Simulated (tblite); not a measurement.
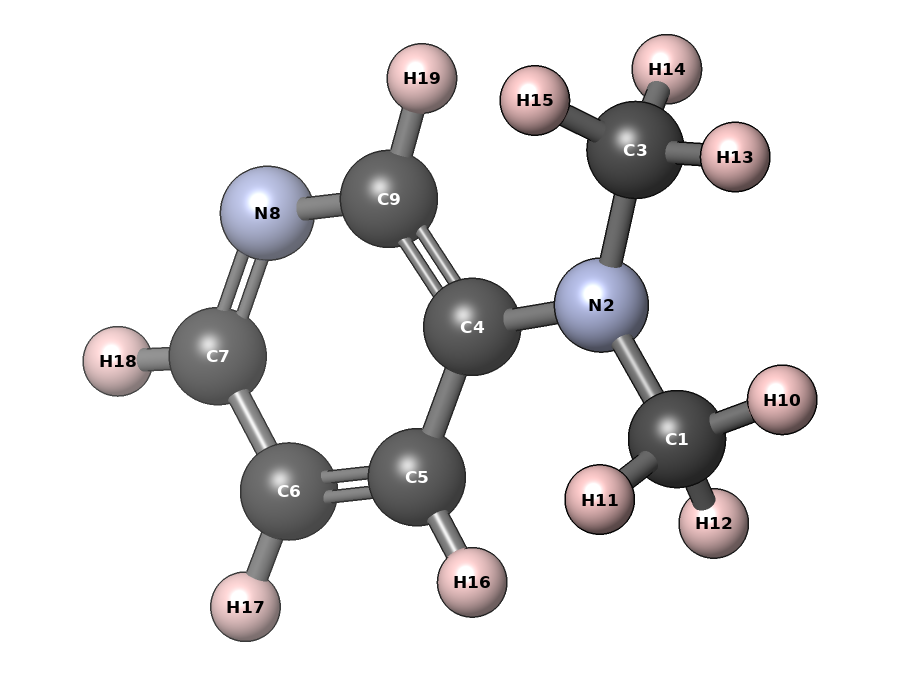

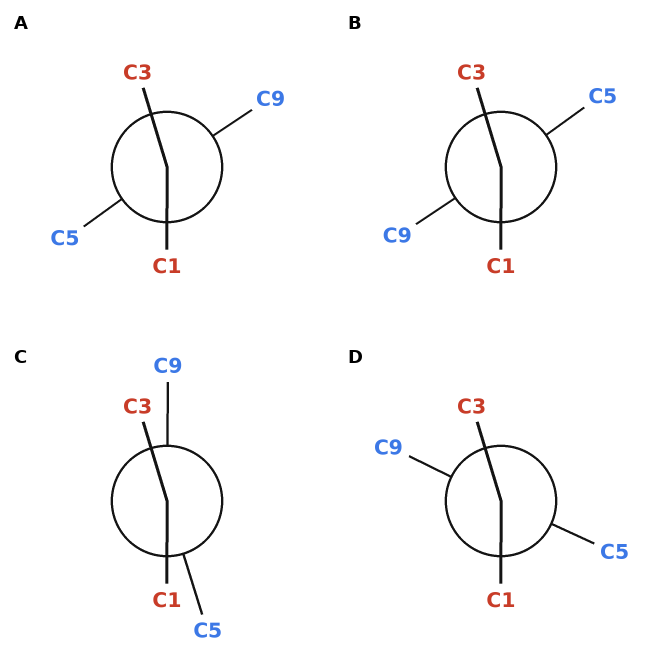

Atoms fade into the background with distance from the viewer. Bonds that would overlap in a projection are set slightly apart. The computed structure is the end point of a GFN2-xTB optimisation. A GFN2-xTB frequency run at this geometry shows a minimum.

Which Newman projection shows the view along N2–C4, with N2 in front?

Answer. C. The torsion angle C1–N2–C4–C5 is −5°, synperiplanar (eclipsed).
